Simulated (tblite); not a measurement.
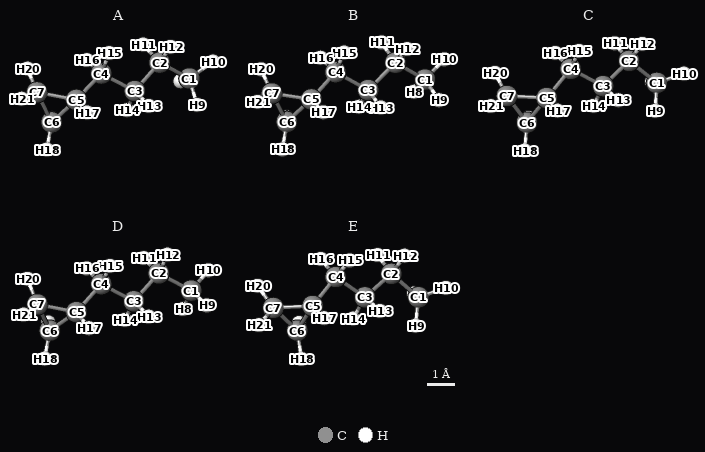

5 geometries from one relaxation of C₇H₁₄, in shuffled order. The picture is a ball-and-stick view, seen at a tilt.

Theory: tblite 0.8.0, GFN2-xTB geometry optimisation, gas phase. 

Q: Put them in the order of the run, from the start to the converged end.

A: E, C, A, B, D. They are steps 0, 25, 43, 62, 129, at +0.875 eV, +0.163 eV, +0.079 eV, +0.018 eV relative to the last. The energy falls by 0.875 eV in 129 geometry steps. The largest move after the best rigid fit is that of an H atom, 1.37 Å. By element the largest moves are H 1.37 Å, C 0.47 Å. Some distances before and after: C–H 1.131 → 1.080 Å, C–H 1.138 → 1.093 Å, C–C 1.491 → 1.527 Å, C–H 1.107 → 1.079 Å. Bond angles that change, for instance: C–C–C 110.9° → 119.8°, C–C–H 110.6° → 118.6°, C–C–C 104.4° → 111.5°. Groups turn about C–C by about 50°, C–C by about 25°. Cost: 1.1 s on 1 thread of Intel(R) Xeon(R) Platinum 8375C CPU @ 2.90GHz, with other jobs on the host.
